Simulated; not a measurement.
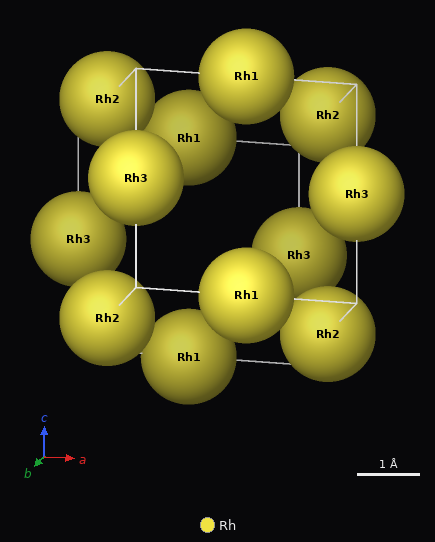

The structure as given in the input (spheres-only view of the cell of the calculation, seen at an oblique angle; atoms are numbered from 1 in the order of the input). An atom can appear more than once, as a periodic image.

## Run report: Rh, single-point calculation

System: Rh (3 atoms in the cell).
Method: DFT, PBE, dispersion d4, plane waves, PAW.

The structure was made by a generator, so it may or may not be a known phase. The run did not end well. Figures and captions count atoms from 1; the log counts them from 0 in places.

### Input
```yaml
crystal:
  lattice:
    - [3.6880809561, 0.0, 0.0]
    - [0.0, 3.6880809561, 0.0]
    - [0.0, 0.0, 3.6880809561]
  atoms:
    - { symbol: Rh, position: [0.5, 0.0, 0.0], spin: 0.36 }
    - { symbol: Rh, position: [0.0, 0.5, 0.0], spin: 0.36 }
    - { symbol: Rh, position: [0.0, 0.0, 0.5], spin: 0.36 }
  symmetry: { detect: false }
basis:
  ecutwfc: 420
kpoints:
  mp_grid: { grid: [12, 12, 12] }
hamiltonian:
  xc: pbe
  dispersion: d4
scf:
  occupations: { method: gaussian, width: 0.1 }
output:
  forces: true
  eigenvalues: true
  stress: true
magnetization:
  spin_polarized: true
```

Command:
```bash
dft run input.yaml --threads 1 --pin off --max-ram 2560MiB --backend cpu --events-out ev --progress --plain --runs-dir out
```

### Log
```
Engine: dft, x86_64-unknown-linux-gnu
Pseudopotentials: kind: paw
Pseudopotential: Rh, paw, valence charge 17, recommended cutoff 420 eV (normal), Rh.paw
Functional definition: PBE
  parameter kappa = 0.804
  parameter beta = 0.06672455060314922
  exchange = pbe_x(kappa = kappa, mu = beta*pi^2/3)
  correlation = pbe_c(beta = beta)
Crystal: 3 atoms, lattice volume = 50.165 Å³
Basis set: ecut = 420 eV, 949 PW (Γ), exchange–correlation on 50×50×50 points (8 copies of the dense FFT grid, shifted against one another)
Bands: 32, of which v1, the nominal top of the filled ones, is band 26 counted from 1 (25 counted from 0)
Symmetry: 1 space group operations
k-points: 868 of 1728 (time reversal used)
Non-local potential: Rh, projectors of the file, l = 0: 3, l = 1: 2, l = 2: 2, l = 3: 1
PAW form: soft (Blöchl's): semilocal exchange-correlation on the pseudo side does not see the compensation charge
PAW one-centre angular grid: Rh, 590 points (default); XC on 64 Gauss nodes
Initial density: superposition of atomic densities (chi_scale 0.1, normalization cell)
Starting moments: Σ|m| = 1.08 μB on 3 of 3 sites
Initial wavefunctions: pseudopotential atomic-orbital guess
Functional: x = pbe(κ = 0.804, μ = 0.2195149727645171), c = pbe(β = 0.06672455060314922)
SCF iter   1: F=—  HF=-19210.310761 eV  |F-HF|=—  |Δ(HF+E_count)|=         —  Δρ=5.24e-2 (↑5.24e-2 ↓3.67e-2)  dr2=3.40e0  dr2_m=4.94e-2  M=0.480 μB ∫|m|=0.483 μB  β_m=0.30  ethr=3.10e-3  ⟨swp⟩=5.3  Hψ=192170  notcnv=0
Mixer restart at iter 1: flushing history
preconditioner: auto → Kerker (q_TF=auto, 2.736 Å⁻¹)  [metal: Δε(μ)=0.011 eV  Ē_g=6.899 eV  σ=0.100 eV  W_gap=0.06  n_scr=18 (ndim 8)  ℏωp=27.2 eV  f_vac=0.012  D(μ)=6.08/eV (n_scr^D=80)]
spin=Collinear: Kerker preconditioning applied to the charge; magnetization (m = ρ↑ − ρ↓) channel mixes plain (no charge-response kernel on spin).
SCF iter   2: F=—  HF=-19209.248888 eV  |F-HF|=—  |Δ(HF+E_count)|=    1.06e0  Δρ=3.38e-2 (↑3.38e-2 ↓2.35e-2)  dr2=1.32e0  dr2_m=2.26e-2  M=0.496 μB ∫|m|=0.500 μB  β_m=0.53  ethr=3.10e-3  ⟨swp⟩=2.0  Hψ=77780  notcnv=0  defer=1640
SCF iter   3: F=—  HF=-19208.767445 eV  |F-HF|=—  |Δ(HF+E_count)|=   4.81e-1  Δρ=7.43e-3 (↑7.43e-3 ↓6.48e-3)  dr2=2.71e-2  dr2_m=8.34e-4  M=0.493 μB ∫|m|=0.501 μB  β_m=0.76  ethr=2.58e-3  ⟨swp⟩=2.0  Hψ=88639  notcnv=0  defer=1640
SCF iter   4: F=—  HF=-19208.774701 eV  |F-HF|=—  |Δ(HF+E_count)|=   7.26e-3  Δρ=8.47e-4 (↑8.47e-4 ↓5.85e-4)  dr2=6.60e-4  dr2_m=4.09e-5  M=0.460 μB ∫|m|=0.471 μB  β_m=0.84  ethr=5.31e-5  ⟨swp⟩=2.5  Hψ=109440  notcnv=0  defer=1616
```

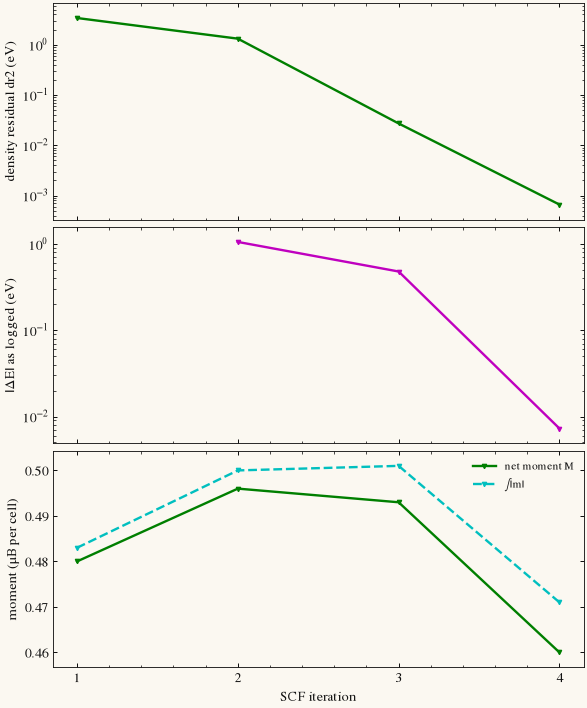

Convergence of the self-consistent field: density residual dr2, size of the energy change and magnetic moment against the SCF iteration. The run ended after 4 iterations. The net moment stays at 0.5 μB per cell.

### Outcome

```csv
quantity,value
outcome,stopped at the time limit
space group (tolerance 0.01 Å),Pm-3m (221)
hardware,"1 thread of Intel Xeon @ 2.70GHz, 189 GiB of memory available, shared host"
wall time,2 min
peak memory,2 GiB
```

### Diagnosis

Settings chosen away from the usual ones: crystal.symmetry set to {"detect": false}; hamiltonian.dispersion set to d4. The run was cut off by its time limit, so the output is incomplete.
